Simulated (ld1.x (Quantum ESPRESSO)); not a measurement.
## Run report: Fr, pseudopotential generation (part 2 of 2)

The same run, continued: francium (Fr, Z = 87), core [Xe] 4f14 5d10, reference valence 6s2 6p6 7s1 7p0, valence charge 9. Method: RRKJ potential, PBE, scalar-relativistic, made with ld1.x (Quantum ESPRESSO) 7.5.

## Output of the test run (extracts), continued
```
     ---------------------- Testing the pseudopotential ----------------------

     Fr
     scalar relativistic calculation

     atomic number is 87.00   valence charge is  9.00
     dft =PBE   lsd =0 sic =0 latt =0  beta=0.20 tr2=1.0E-14
     mesh =1287 r(mesh) = 100.39294 xmin = -7.00 dx = 0.01250

     n l     nl             e AE (Ry)        e PS (Ry)    De AE-PS (Ry)
     1 0     6S   1( 2.00)       -2.20047       -2.22170        0.02122  !
     2 1     6P   1( 6.00)       -1.00254       -1.01877        0.01623  !
     2 0     7S   1( 0.00)       -0.21564       -0.24850        0.03286  !
     3 1     7P   1( 1.00)       -0.09354       -0.09278       -0.00075

     eps = 1.9E-15  iter = 12

     Etot =  -48517.090508 Ry,  -24258.545254 Ha, -660108.644678 eV
     Etotps =   -42.340545 Ry,     -21.170273 Ha,    -576.072463 eV
     dEtot_ae =       0.118094 Ry
     dEtot_ps =       0.145417 Ry,   Delta E=      -0.027323 Ry

     Ekin =       8.445420 Ry,       4.222710 Ha,     114.905789 eV
     Encl =     -66.796773 Ry,     -33.398386 Ha,    -908.816391 eV
     Ehrt =      30.024186 Ry,      15.012093 Ha,     408.499857 eV
     Ecxc =     -10.038009 Ry,      -5.019004 Ha,    -136.574065 eV
     (Ecc =      -2.879539 Ry,      -1.439769 Ha,     -39.178120 eV)
     Epseu=      -3.975369 Ry,      -1.987685 Ha,     -54.087652 eV

     ---------------------- End of pseudopotential test ----------------------

     ---------------------- Testing the pseudopotential ----------------------

     Fr
     scalar relativistic calculation

     atomic number is 87.00   valence charge is  9.00
     dft =PBE   lsd =0 sic =0 latt =0  beta=0.20 tr2=1.0E-14
     mesh =1287 r(mesh) = 100.39294 xmin = -7.00 dx = 0.01250

     n l     nl             e AE (Ry)        e PS (Ry)    De AE-PS (Ry)
     1 0     6S   1( 1.00)       -2.82271       -2.83373        0.01101  !
     2 1     6P   1( 6.00)       -1.56130       -1.55596       -0.00534  !
     2 0     7S   1( 1.00)       -0.55588       -0.61549        0.05961  !
     3 1     7P   1( 0.00)       -0.33784       -0.34660        0.00876  !

     eps = 5.8E-15  iter = 19

     Etot =  -48514.760527 Ry,  -24257.380264 Ha, -660076.943669 eV
     Etotps =   -40.031656 Ry,     -20.015828 Ha,    -544.658433 eV
     dEtot_ae =       2.448075 Ry
     dEtot_ps =       2.454306 Ry,   Delta E=      -0.006231 Ry

     Ekin =       8.752392 Ry,       4.376196 Ha,     119.082354 eV
     Encl =     -61.524492 Ry,     -30.762246 Ha,    -837.083360 eV
     Ehrt =      25.446408 Ry,      12.723204 Ha,     346.216019 eV
     Ecxc =      -9.378814 Ry,      -4.689407 Ha,    -127.605264 eV
     (Ecc =      -2.879539 Ry,      -1.439769 Ha,     -39.178120 eV)
     Epseu=      -3.327150 Ry,      -1.663575 Ha,     -45.268182 eV

     ---------------------- End of pseudopotential test ----------------------

     ---------------------- Testing the pseudopotential ----------------------

     Fr
     scalar relativistic calculation

     atomic number is 87.00   valence charge is  9.00
     dft =PBE   lsd =0 sic =0 latt =0  beta=0.20 tr2=1.0E-14
     mesh =1287 r(mesh) = 100.39294 xmin = -7.00 dx = 0.01250

     n l     nl             e AE (Ry)        e PS (Ry)    De AE-PS (Ry)
     1 0     6S   1( 2.00)       -2.75405       -2.74776       -0.00629  !
     2 1     6P   1( 5.00)       -1.51155       -1.50860       -0.00295
     2 0     7S   1( 1.00)       -0.54849       -0.59938        0.05088  !
     3 1     7P   1( 0.00)       -0.33523       -0.34469        0.00946  !

     eps = 6.3E-15  iter = 17

     Etot =  -48516.012322 Ry,  -24258.006161 Ha, -660093.975200 eV
     Etotps =   -41.289944 Ry,     -20.644972 Ha,    -561.778305 eV
     dEtot_ae =       1.196281 Ry
     dEtot_ps =       1.196018 Ry,   Delta E=       0.000262 Ry

     Ekin =       8.041885 Ry,       4.020943 Ha,     109.415424 eV
     Encl =     -61.987594 Ry,     -30.993797 Ha,    -843.384181 eV
     Ehrt =      25.838241 Ry,      12.919120 Ha,     351.547176 eV
     Ecxc =      -9.502614 Ry,      -4.751307 Ha,    -129.289652 eV
     (Ecc =      -2.879539 Ry,      -1.439769 Ha,     -39.178120 eV)
     Epseu=      -3.679862 Ry,      -1.839931 Ha,     -50.067072 eV

     ---------------------- End of pseudopotential test ----------------------
```

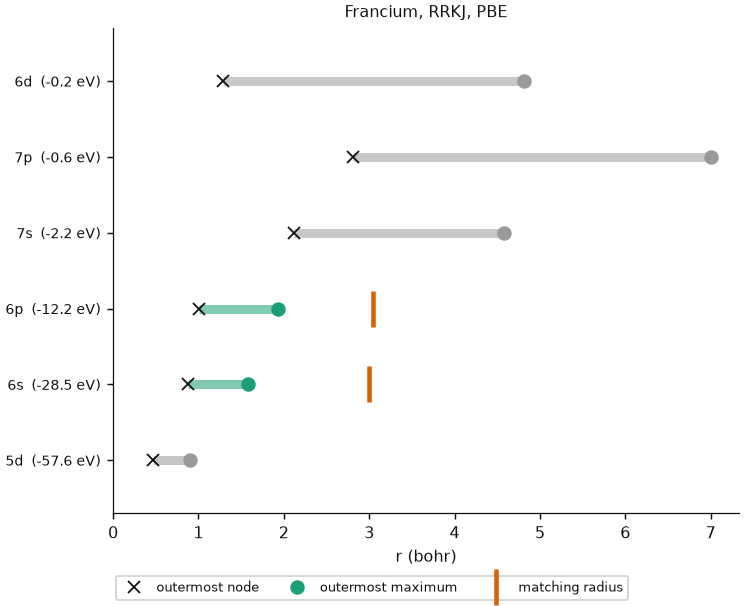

**Figure 2.** Outer shells of the all-electron reference atom: each bar runs from the outermost node (or the nucleus) to the outermost maximum of u(r); the tick is the radius chosen for the pseudo-wave. Shells without a tick have no pseudo-wave of their own. Levels, nodes and maxima are from ld1.x, scalar-relativistic.

- Radii against the shells: 6s: 3.00 bohr, outside the maximum; 6p: 3.05 bohr, outside the maximum.

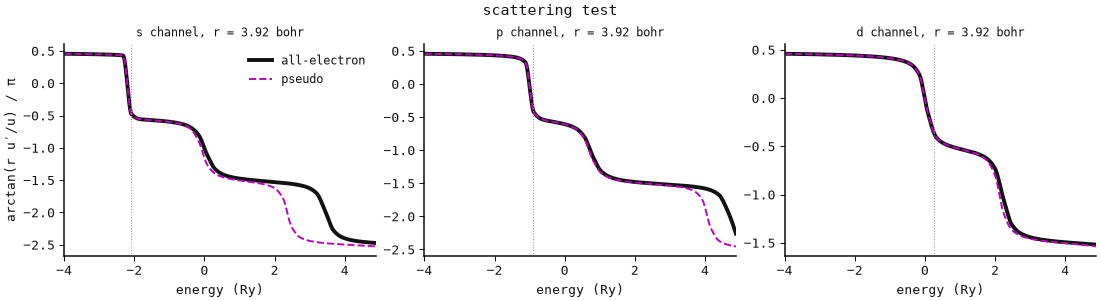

**Figure 3.** Unwrapped phase arctan(r u′/u) in units of π against energy, all-electron (solid) and pseudo (dashed); the pseudo phase is matched to the all-electron one at the reference energy. Here u = r R(r). A near-vertical step is a level narrower than the spacing of the points behind the curves. The dotted line marks the reference energy of the channel.

- Range over which the phases agree within 0.05 rad: s: up to about -0.5 Ry; p: up to about 0.4 Ry; d: up to about 1.7 Ry.
- Ghost states: Going away from the reference energies, the phases part by more than π/2 in: s at about 2.4 Ry (above its reference energy, pseudo phase lower); p at about 4.1 Ry (above its reference energy, pseudo phase lower). Such a step is either a state that only one of the two atoms has or an ordinary level shifted in energy. The separate test gives: no ghost state below the valence levels in the s, p, d, f channels. The potential isn't sound: the pseudo-atom misses its own reference levels by up to 0.28 eV.

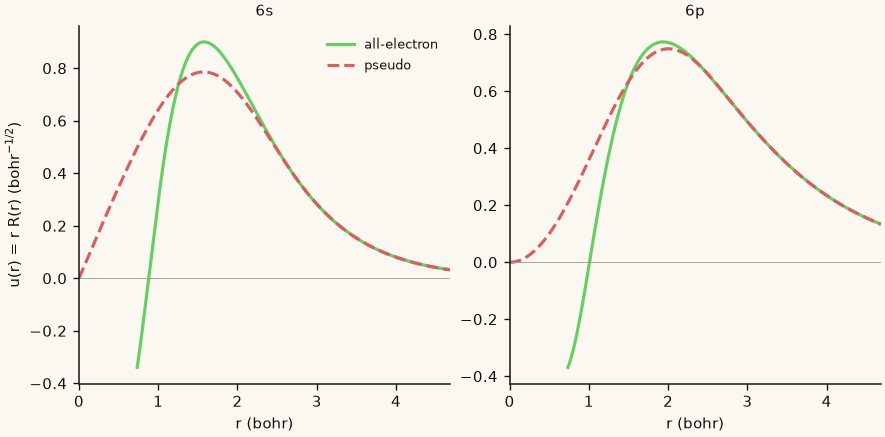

**Figure 4.** Pseudo-waves (dashed) against the all-electron radial functions (solid). The innermost oscillations of some all-electron curves aren't drawn. Reference configuration 6s2 6p6 7s1 7p0.

- Matching radii: 6s at 3.00 bohr; 6p at 3.05 bohr. The curves merge smoothly, so the plot gives these only roughly.
- Nodes of the pseudo-waves: 6s has no node; 6p has no node.
- Cutoffs needed: 12 Ry (loose) and 15 Ry (tight), as the cutoffs, on a coarse ladder, from which the occupation-weighted sum of valence levels, in a spherical-Bessel basis at the reference potential, stays within 10 and 1 mRy of its value at 400 Ry.

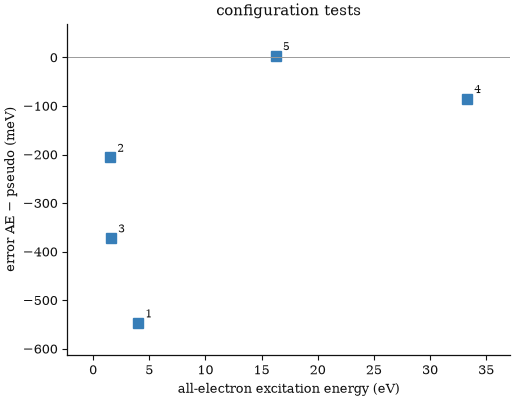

**Figure 5.** Errors, all-electron minus pseudo, of the energies of valence configurations relative to the unpolarised reference 6s2 6p6 7s1 7p0. Points: 1 = 6s2 6p6 7s0 7p0; 2 = 6s2 6p6 7s0.5 7p0; 3 = 6s2 6p6 7s0 7p1; 4 = 6s1 6p6 7s1 7p0; 5 = 6s2 6p5 7s1 7p0.

- Worst configuration: 6s2 6p6 7s0 7p0 (charge +1): the error is -547 meV on an all-electron energy of +4.04 eV relative to the reference, or 14 %. Note that the pseudo-atom misses its own reference levels by up to 0.28 eV.
- Errors in meV: 6s2 6p6 7s0 7p0: -547; 6s2 6p6 7s0.5 7p0: -206; 6s2 6p6 7s0 7p1: -372; 6s1 6p6 7s1 7p0: -85; 6s2 6p5 7s1 7p0: +3.6.
- Configurations within 10 meV and within 50 meV: 1 and 1 of 5.

## Key numbers

- outcome: generated; the pseudo-atom misses its reference levels by up to 0.28 eV (7s, which has no pseudo-wave of its own)
- reference test: the pseudo-atom misses its own reference levels by up to 0.28 eV
- cutoffs needed: 12 Ry and 15 Ry (the cutoffs, on a coarse ladder, from which the occupation-weighted sum of valence levels, in a spherical-Bessel basis at the reference potential, stays within 10 and 1 mRy of its value at 400 Ry); ghost states and empty shells don't enter this sum
- ghost test: no ghost state below the valence levels in the s, p, d, f channels (spherical-Bessel basis up to 400 Ry, 20 bohr box)
- largest excitation error: -547 meV (all-electron minus pseudo) for 6s2 6p6 7s0 7p0, out of 5 test configurations
- range over which the phases arctan(r u′/u) at the test radius agree within 0.05 rad (a looser test near the poles than one of phase shifts): s: up to about -0.5 Ry; p: up to about 0.4 Ry; d: up to about 1.7 Ry
- wall time: 2.9 s

## Remarks

An excitation error of 547 meV in its own tests makes this a poorly transferable potential.
